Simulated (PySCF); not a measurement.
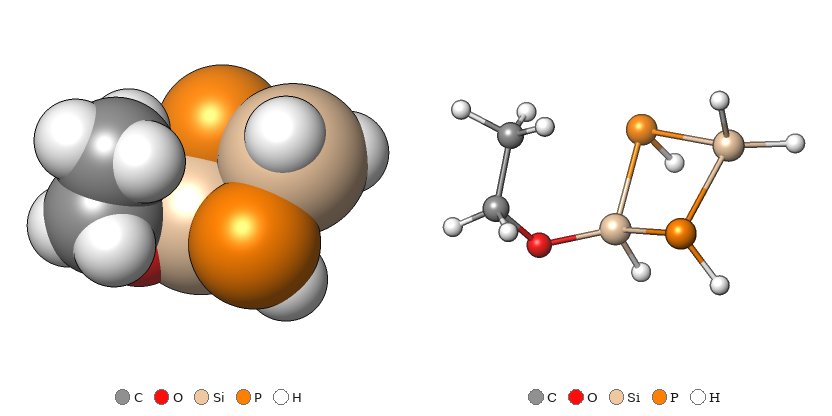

The same structure drawn twice, from different directions.

Geometry: a frame of a GFN2-xTB molecular-dynamics simulation, not a minimum.

**What is the molecular formula?**

C₂H₁₀OP₂Si₂, 17 atoms: 2 carbon, 10 hydrogen, 1 oxygen, 2 phosphorus and 2 silicon.

**Describe its rings.**

Independent rings (smallest set): 1 of 4 members.

**Give a SMILES string for it.**

CCO[SiH]1P[SiH2]P1

Time and hardware: the PBE0/pcSseg-1 NMR shielding run behind this (17 atoms in its input) took 82 s (wall time) on one thread (processor not recorded).
